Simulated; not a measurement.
**Ligand exchange: C2H3F + SnH3(SH) → C2H4S + SnH3F**

Species: C2H3F `C=CF`, singlet; SnH3(SH), singlet; C2H4S `C=CS`, singlet; SnH3F `[F][SnH3]`, singlet. The partners trade F for SH: C–F and Sn–SH bonds give way to C–SH and Sn–F.

Shapes, held fixed at every level: PBE0-D4/def2-TZVP. Flexible molecules stand in one conformer, not always the lowest. Programs: an electronic-structure code. Electronic energies: no zero-point or thermal term.

| level | kind | ΔE (kJ/mol) | less CCSD(T)/def2-TZVPP | core time (sum over the molecules) |
| --- | --- | --- | --- | --- |
| HF/def2-TZVPP | Hartree–Fock | -15.6 | +5.8 | – |
| B3LYP-D4/def2-TZVPP | global hybrid | -24.3 | -2.9 | 11 s |
| PBE0-D4/def2-TZVPP | global hybrid | -18.1 | +3.3 | 8.5 s |
| wB97M-V/def2-TZVPP | range-separated hybrid | -20.8 | +0.6 | 31 s |
| B2PLYP/def2-TZVPP | double hybrid | -26.2 | -4.8 | 15 s |
| CCSD/def2-TZVPP | coupled cluster or CI | -20.1 | +1.3 | – |
| CCSD(T)/def2-TZVPP | coupled cluster or CI | -21.4 | 0.0 | 70 s |

The highest level, CCSD(T)/def2-TZVPP, gives ΔE = -21.4 kJ/mol; the levels span -26.2 to -15.6. The column of differences is taken from that level and isn't an error. No measured value is set beside it here. For atoms past krypton def2 sets carry core potentials with scalar relativity. Outer-core shells of Sn are correlated in most correlated rows, in sets that cover them unevenly. Core time is wall time times threads, on shared x86 and Arm servers, and rough.

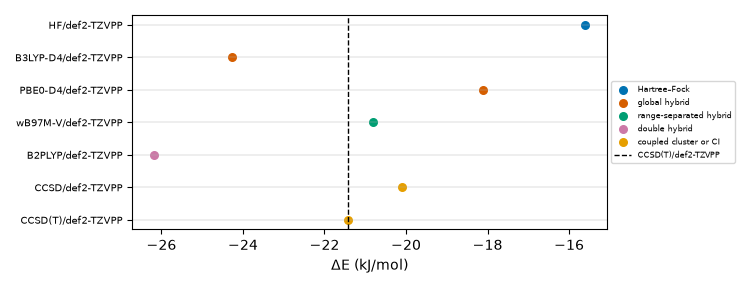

The values of the table, level by level.

Run times: 23 timed runs behind this (inputs of 5 to 7 atoms) took 0.85 to 30 s of wall time each (median 2.2 s), on 2 threads of AMD EPYC 7R13 (where recorded). Among them: PBE0-D4/def2-TZVPP single point (4 runs, 5 to 7 atoms), 0.85 to 1.4 s each; PBE0-D4/def2-TZVP vibrational analysis (3 runs, 5 to 6 atoms), 22 to 30 s each. Each time covers all that its run computed. Some hosts were shared with other jobs. The program was a development build.
